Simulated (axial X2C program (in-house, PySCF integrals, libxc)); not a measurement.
## BaCl: relativistic diatomic calculation

BaCl. The reference is closed-shell BaCl⁻; the roots are the vertical energies to take an electron from it, which leaves states of BaCl. The distance is the PBE0 minimum at charge −1. Computed at this level: EOM-IP-CCSD, two-component X2C with atomic mean-field Coulomb and Gaunt terms, Ba dyall-acv3z, Cl dyall-av3z (cores contracted) (axial X2C program (in-house, PySCF integrals, libxc)).

Input:
```
{"zs": [56, 17], "q": 0, "bas": ["dyall-acv3z", "dyall-av3z"], "r0": 2.95, "eom": "ip", "rq": -1, "thr": -2.0, "nmax": 95, "grid": [1, 0.96, 1.045, 0.92, 1.09, 1.15]}
```

The line is the task of a batch: nuclear charges, charge, bases, a first guess of the distance and further settings. This report covers the levels named above. The log is that of the reference distance 2.781 Å.

The run was one of a batch that the task file lists, launched with:
```bash
python <driver script> task.json out
```

Log:
```
two-component X2C + atomic mean field  HF
basis functions 223  fitting functions 1127  grid points 5084
iter        total energy     max residual
   1      -8589.309867963     4.66e-01
   2      -8589.333617088     7.01e-03
   3      -8589.334282902     1.24e-02
   4      -8589.334405305     2.54e-03
   5      -8589.334431640     1.39e-03
   6      -8589.334437057     7.91e-04
   7      -8589.334438096     1.00e-04
   8      -8589.334438304     9.34e-05
   9      -8589.334438352     4.75e-05
  10      -8589.334438361     3.91e-06
  11      -8589.334438363     8.08e-06
  12      -8589.334438364     3.12e-06
  13      -8589.334438364     3.96e-07
converged
one-electron -12100.77937551  Coulomb 3560.33885630  exact exchange -224.70630061  xc functional 0.00000000  nuclear repulsion 181.14948033  atomic mean-field constant -5.33709887
correlated 18  virtual 324  natural virtual 84  E(MP2) -0.420547670  MP2 remainder -0.050248960
iter   CCSD correlation   residual
   1     -0.392351834   1.72e-01
   2     -0.403287063   7.18e-02
   3     -0.403748502   2.51e-02
   4     -0.403338242   9.22e-03
   5     -0.403327883   3.32e-03
   6     -0.403357124   1.21e-03
   7     -0.403360133   4.52e-04
   8     -0.403363832   2.08e-04
   9     -0.403360930   9.99e-05
  10     -0.403360179   5.41e-05
  11     -0.403359590   3.55e-05
  12     -0.403359716   1.80e-05
  13     -0.403359820   7.79e-06
  14     -0.403359834   4.18e-06
(T) -0.013384587380273455  T1 0.0328  D1 0.0953  max T2 0.188
EOM-IP-CCSD roots
2*Omega      energy/Eh   energy/eV  one-particle weight
    1       0.04030854      1.0969      0.950
    1       0.10596979      2.8836      0.000
    1       0.11533655      3.1385      0.000
    1       0.17491887      4.7598      0.058
    3       0.10854903      2.9538      0.000
    3       0.11481570      3.1243      0.000
    3       0.18001912      4.8986      0.001
    5       0.11525181      3.1362      0.000
```

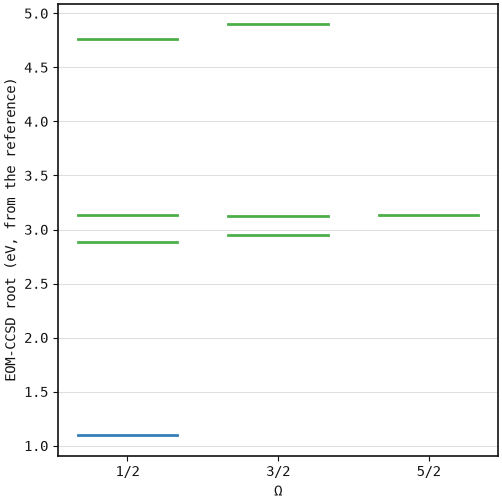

EOM-CCSD roots by Ω at 2.78 Å; roots whose one-particle weight is under 0.8 have the second colour. The lowest has Ω = 1/2 and lies at 1.097 eV, with one-particle weight 0.95. 7 of the 8 roots are less well described at this level.

Summary:

- outcome: converged
- HF energy of the reference BaCl⁻: −8589.33444 hartree
- MP2 energy of the reference BaCl⁻: −8589.75499 hartree
- CCSD energy of the reference BaCl⁻ (with the MP2 share of the virtual spinors left out of the coupled-cluster step): −8589.78805 hartree
- CCSD(T) energy of the reference BaCl⁻: −8589.80143 hartree
- T1 diagnostic (spinor form; for a closed shell √2 times the usual value): 0.033
- hardware: 1 thread of Intel Xeon @ 2.60GHz (Ice Lake), 24 GiB of memory available, shared host
- wall time: 15 s
- peak memory: 1.1 GiB
